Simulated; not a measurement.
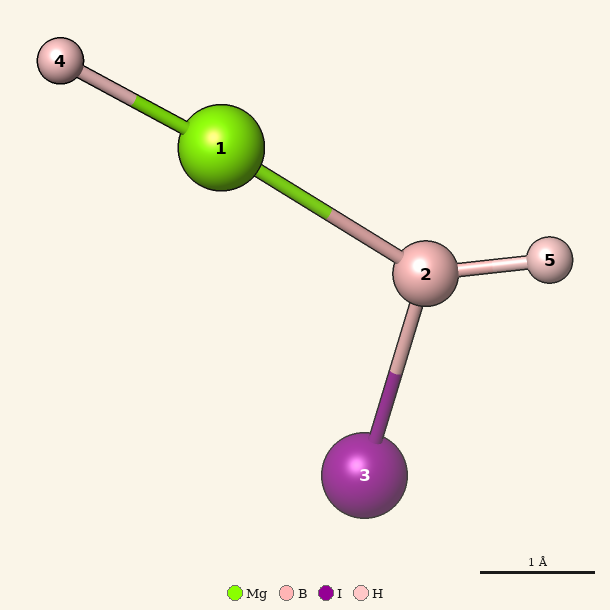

Source: calculation with the program.

Orthographic view. Depth is shown by fading: the farther an atom, the more it takes the colour of the background. Geometry: relaxed with PBE0-D4/def2-TZVP with one coordinate held away from its value at the minimum.

Write a Z-matrix (Å, degrees) in the order of the atom numbers, with these reference atoms: 2 to 1; 3 to 2, 1; 4 to 1, 3, 2; 5 to 2, 3, 1.

```
Mg 
B    1   2.262
I    2   2.149   1   112.8
H    1   1.707   3   144.0   2   180.0
H    2   1.095   3   109.9   1   180.0
```

The run behind this (5 atoms in its input) took 37 s of wall time on 2 threads (processor not recorded). The program was a development build.
